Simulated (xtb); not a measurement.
**Al2H4O (SMILES [AlH2][O][AlH2]) at GFN2-xTB**

What is the vertical ionisation energy of Al2H4O at GFN2-xTB? 

The calculation is run with xtb 6.7.1 later snapshot.

6 further runs of the same task are left out: 6 set aside as unsound or not needed.

**1. Starting point**

The species is Al2H4O (7 atoms), meant as a singlet with charge 0. SMILES: `[AlH2][O][AlH2]`. The shape comes from GFN2-xTB, which is rough for such elements, and wasn't checked as a minimum.

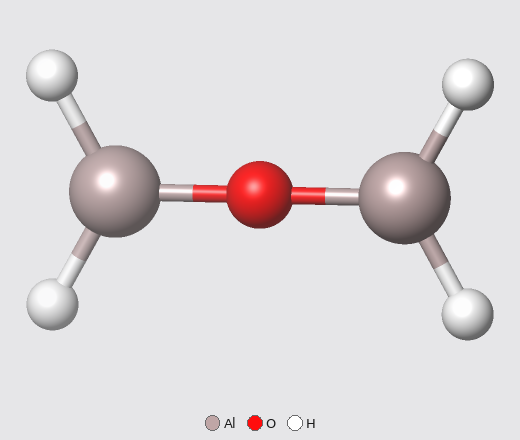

The structure, seen from a chosen angle (aluminium light grey, oxygen red, hydrogen white).

**2. Energy and forces at GFN2-xTB**

mol.xyz

```xyz
7

Al    -1.450980     0.294090    -0.812400
O     -0.000020     0.002620    -0.000560
Al     1.450120    -0.293200     0.811770
H     -1.531380    -0.018730    -2.312370
H     -2.637700     0.856580    -0.019820
H      1.545510     0.053610     2.302920
H      2.624450    -0.894970     0.030450
```

Started as:

```sh
$ xtb mol.xyz --grad --chrg 0 --gfn2 | tee out.txt
```

Standard output:

```text
* xtb version 6.7.1
[...]
          :  # basis functions                  28          :
[...]
          :  # electrons                        16          :
[...]
          :  Hamiltonian                  GFN2-xTB          :
[...]
          :  net charge                          0          :
          :  unpaired electrons                  0          :
[...]
   *** convergence criteria satisfied after 12 iterations ***
[...]
         ::                     SUMMARY                     ::
         :::::::::::::::::::::::::::::::::::::::::::::::::::::
         :: total energy              -8.383912159914 Eh    ::
         :: gradient norm              0.000497808435 Eh/a0 ::
         :: HOMO-LUMO gap              4.350949970062 eV    ::
         ::.................................................::
         :: SCC energy                -8.437350217211 Eh    ::
         :: -> isotropic ES            0.071037941918 Eh    ::
         :: -> anisotropic ES          0.011800270290 Eh    ::
         :: -> anisotropic XC         -0.013071511547 Eh    ::
         :: -> dispersion             -0.002998165409 Eh    ::
         :: repulsion energy           0.053438057297 Eh    ::
         :: add. restraining           0.000000000000 Eh    ::
         :: total charge               0.000000000000 e     ::
         :::::::::::::::::::::::::::::::::::::::::::::::::::::
[...]
         8        2.0000           -0.4099041             -11.1541 (HOMO)
         9                         -0.2500096              -6.8031 (LUMO)
[...]
     #   Z          covCN         q      C6AA      α(0)
     1  13          2.601     0.446    92.477    19.658
     2   8          1.469    -0.370    20.447     6.095
     3  13          2.601     0.446    92.475    19.657
     4   1          0.884    -0.130     6.771     4.073
     5   1          0.884    -0.130     6.768     4.072
     6   1          0.884    -0.130     6.782     4.076
     7   1          0.884    -0.130     6.778     4.075
[...]
     #   Z sym  total        # sym  WBO       # sym  WBO       # sym  WBO
 ---------------------------------------------------------------------------
     1  13      3.178 --     2      1.249     5      0.899     4      0.899
                             3      0.121
     2   8      2.579 --     3      1.249     1      1.249
     3  13      3.178 --     2      1.249     7      0.899     6      0.899
                             1      0.121
     4   1      0.982 --     1      0.899
     5   1      0.982 --     1      0.899
     6   1      0.982 --     3      0.899
     7   1      0.982 --     3      0.899
 ---------------------------------------------------------------------------
[...]
molecular dipole:
                 x           y           z       tot (Debye)
 q only:       -0.003       0.000      -0.001
   full:       -0.003       0.000      -0.002       0.008
molecular quadrupole (traceless):
[...]
          | TOTAL ENERGY               -8.383912159914 Eh   |
          | GRADIENT NORM               0.000497808435 Eh/α |
          | HOMO-LUMO GAP               4.350949970062 eV   |
           -------------------------------------------------
[...]
```

Standard error:

```text
normal termination of xtb
```

It took 0.026 s on 1 thread of Arm Neoverse V1, shared host.

**3. The doublet cation, same level**

.CHRG

```
1
```

.UHF

```
1
```

struc.xyz

```xyz
7
start
Al    -1.45098     0.29409    -0.81240
O     -0.00002     0.00262    -0.00056
Al     1.45012    -0.29320     0.81177
H     -1.53138    -0.01873    -2.31237
H     -2.63770     0.85658    -0.01982
H      1.54551     0.05361     2.30292
H      2.62445    -0.89497     0.03045
```

Started as:

```sh
$ xtb struc.xyz --gfn2 --grad > struc.out 2> xtb.err
```

Standard output, cut to the lines that bear on the results:

```text
* xtb version 6.7.1
[...]
          :  # basis functions                  28          :
[...]
          :  # electrons                        15          :
[...]
          :  Hamiltonian                  GFN2-xTB          :
[...]
          :  net charge                          1          :
          :  unpaired electrons                  1          :
[...]
   *** convergence criteria satisfied after 16 iterations ***
[...]
         ::                     SUMMARY                     ::
         :::::::::::::::::::::::::::::::::::::::::::::::::::::
         :: total energy              -7.876422660444 Eh    ::
         :: gradient norm              0.016247502719 Eh/a0 ::
         :: HOMO-LUMO gap              4.451021016514 eV    ::
         ::.................................................::
         :: SCC energy                -7.929860717741 Eh    ::
         :: -> isotropic ES            0.158685850884 Eh    ::
         :: -> anisotropic ES         -0.004508022094 Eh    ::
         :: -> anisotropic XC         -0.011832547298 Eh    ::
         :: -> dispersion             -0.001967634666 Eh    ::
         :: repulsion energy           0.053438057297 Eh    ::
         :: add. restraining           0.000000000000 Eh    ::
         :: total charge               1.000000000000 e     ::
         :::::::::::::::::::::::::::::::::::::::::::::::::::::
[...]
         8        1.0604           -0.6065948             -16.5063 (HOMO)
         9                         -0.4430228             -12.0553 (LUMO)
[...]
molecular dipole:
                 x           y           z       tot (Debye)
 q only:       -0.002      -0.001      -0.001
   full:       -0.002      -0.001      -0.001       0.006
molecular quadrupole (traceless):
[...]
          | TOTAL ENERGY               -7.876422660444 Eh   |
          | GRADIENT NORM               0.016247502719 Eh/α |
          | HOMO-LUMO GAP               4.451021016514 eV   |
           -------------------------------------------------
[...]
```

Standard error:

```text
normal termination of xtb
```

It took 0.026 s on 1 thread of Arm Neoverse V1, shared host.

**4. Results**

Level: GFN2-xTB.

| quantity | value |
| --- | --- |
| singlet Al2H4O: total energy | -8.38391 Eh |
| singlet Al2H4O: dipole moment | 0.01 D |
| singlet Al2H4O: HOMO energy | -11.15 eV |
| singlet Al2H4O: LUMO energy | -6.80 eV |
| singlet Al2H4O: HOMO–LUMO gap | 4.35 eV |
| singlet Al2H4O: dispersion energy | -7.87 kJ/mol |
| singlet Al2H4O: largest force on an atom | 0.013 eV/Å |
| singlet Al2H4O: mean polarisability (D4 model) | 61.7 bohr³ |
| doublet cation: total energy | -7.87642 Eh |
| doublet cation: HOMO energy (partly filled) | -16.51 eV |
| doublet cation: LUMO energy | -12.06 eV |
| doublet cation: dispersion energy | -5.17 kJ/mol |
| doublet cation: largest force on an atom | 0.444 eV/Å |
| doublet cation: mean polarisability (D4 model) | 54.0 bohr³ |
| vertical ionisation energy (to the doublet cation) | 13.809 eV |

**Reading.** Removing an electron at fixed nuclei costs 13.81 eV (1332 kJ/mol). xTB total energies overstate such differences by several eV unless an empirical shift is taken off; none is applied here. Mulliken charges (singlet Al2H4O) run from -0.37 on O2 to +0.45 on Al3.
